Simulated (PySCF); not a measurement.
## NMR shielding calculation, with input and output: C3H6Cl2

C3H6Cl2, computed with GIAO PBE0/pcSseg-1 NMR shielding, non-relativistic, gas phase (PySCF 2.14.0).

Some settings of this run were made unusual or wrong on purpose. The geometry comes from this level: GFN2-xTB, MD frame at 41.5 fs, 300 K. Figures and captions count atoms from 1; the log counts them from 0 in places.

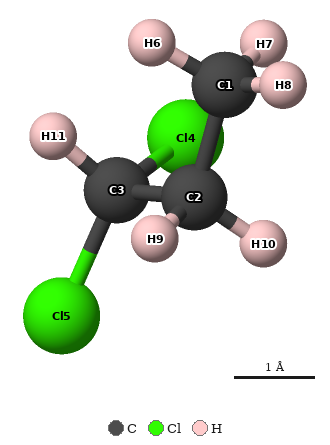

**Figure 1.** The structure as given in the input (ball-and-stick view, seen at a tilt; atoms are numbered from 1 in the order of the input). Bond lengths as drawn: C–C 1.52 to 1.54 Å, C–Cl 1.77 to 1.78 Å and C–H 1.08 to 1.11 Å.

### What the run reported

| quantity | value |
| --- | --- |
| outcome | converged |
| total energy | −1037.828800 hartree |
| HOMO | −8.65 eV |
| LUMO | 0.11 eV |
| dipole moment | 2.22 D |
| isotropic shielding, C | 97.7 to 169.1 ppm |
| isotropic shielding, Cl | 673.7 to 690.0 ppm |
| isotropic shielding, H | 26.4 to 30.7 ppm |
| hardware | 1 CPU thread, shared host |
| wall time | 6.7 s |
| peak memory | 0.66 GiB |

Some settings of this run were drawn to be unusual or wrong. It converged; results that depend on the unusual settings are not reference values.

### Input
```
{"job": {"kind": "nmr", "xc": "PBE0", "basis": "pcSseg-1", "pop": false}, "charge": 0, "multiplicity": 1}
C     -1.245598     0.282240    -0.342728
C     -0.101187    -0.619152     0.161075
C      1.228657     0.104496     0.022104
Cl     1.253562     1.453219     1.181832
Cl     2.592600    -0.988203     0.305213
H     -1.027141     0.562811    -1.378098
H     -1.279708     1.177773     0.268515
H     -2.243920    -0.182533    -0.237191
H     -0.069548    -1.523315    -0.464572
H     -0.246595    -0.927385     1.195116
H      1.286048     0.487907    -1.000633
```

The first line tells a small driver script what to run in PySCF; the rest is the geometry in Å.

Run as:
```bash
OMP_NUM_THREADS=1 python <driver script> task.json out
```

### Log
```
coarse grid: 10232 points
cycle   1  E = -1037.7567870011  dE =  3.914e-01  |g| = 4.060e-01  |ddm| = 2.836e+00
cycle   2  E = -1037.7233552911  dE =  3.343e-02  |g| = 5.751e-01  |ddm| = 8.222e-01
cycle   3  E = -1037.7993065921  dE = -7.595e-02  |g| = 6.050e-02  |ddm| = 4.811e-01
cycle   4  E = -1037.8000543824  dE = -7.478e-04  |g| = 2.765e-02  |ddm| = 7.203e-02
cycle   5  E = -1037.8002421509  dE = -1.878e-04  |g| = 5.199e-03  |ddm| = 2.863e-02
cycle   6  E = -1037.8002486727  dE = -6.522e-06  |g| = 1.107e-03  |ddm| = 6.947e-03
final grid: 89352 points
cycle   7  E = -1037.8287883230  dE = -2.970e-05  |g| = 7.057e-03  |ddm| = 1.933e-02
cycle   8  E = -1037.8287818833  dE =  6.440e-06  |g| = 8.348e-03  |ddm| = 1.187e-02
cycle   9  E = -1037.8287993084  dE = -1.743e-05  |g| = 1.290e-03  |ddm| = 7.664e-03
cycle  10  E = -1037.8287996330  dE = -3.245e-07  |g| = 3.323e-04  |ddm| = 1.461e-03
cycle  11  E = -1037.8287996592  dE = -2.621e-08  |g| = 4.309e-05  |ddm| = 2.623e-04
cycle  12  E = -1037.8287996596  dE = -4.256e-10  |g| = 1.040e-05  |ddm| = 5.647e-05
```

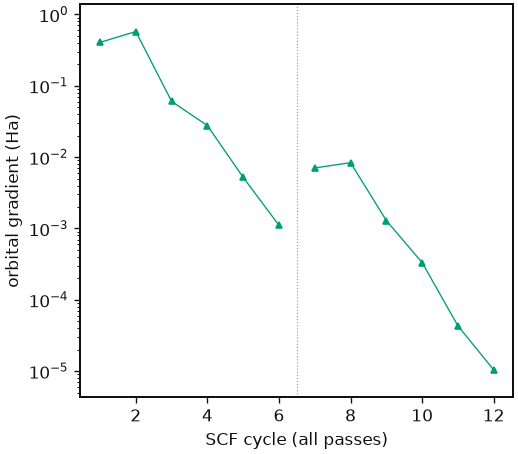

**Figure 2.** Convergence of the self-consistent field: orbital gradient against the SCF cycle. The dotted line marks the change from a coarse to the final integration grid. The first 6 cycles use a coarse grid, the final grid takes over at cycle 7, and the field converges after 12 cycles in all.

```
converged SCF energy = -1037.8287996596

GIAO shielding tensors (ppm)
atom      isotropic    diamagn.    paramagn.     s11        s22        s33       span
  0 C      169.139     247.282     -78.142    154.153    167.039    186.226     32.073
  1 C      142.624     247.043    -104.420    122.807    137.753    167.311     44.504
  2 C       97.664     245.445    -147.781     59.502    113.123    120.367     60.865
  3 Cl     690.000    1146.008    -456.009    475.571    578.618   1015.810    540.239
  4 Cl     673.748    1145.138    -471.390    387.722    617.183   1016.337    628.615
  5 H       30.738      29.423       1.315     26.426     28.779     37.008     10.581
  6 H       30.182      29.492       0.690     24.864     31.398     34.283      9.419
  7 H       29.928      28.114       1.814     25.528     26.714     37.542     12.014
  8 H       29.483      29.730      -0.247     23.940     29.736     34.773     10.834
  9 H       29.744      29.615       0.129     26.244     29.463     33.526      7.281
 10 H       26.400      28.700      -2.301     22.429     26.770     30.000      7.571
```

Hardware used: one thread of Intel Xeon 6985P-C. The machine was shared with other jobs.
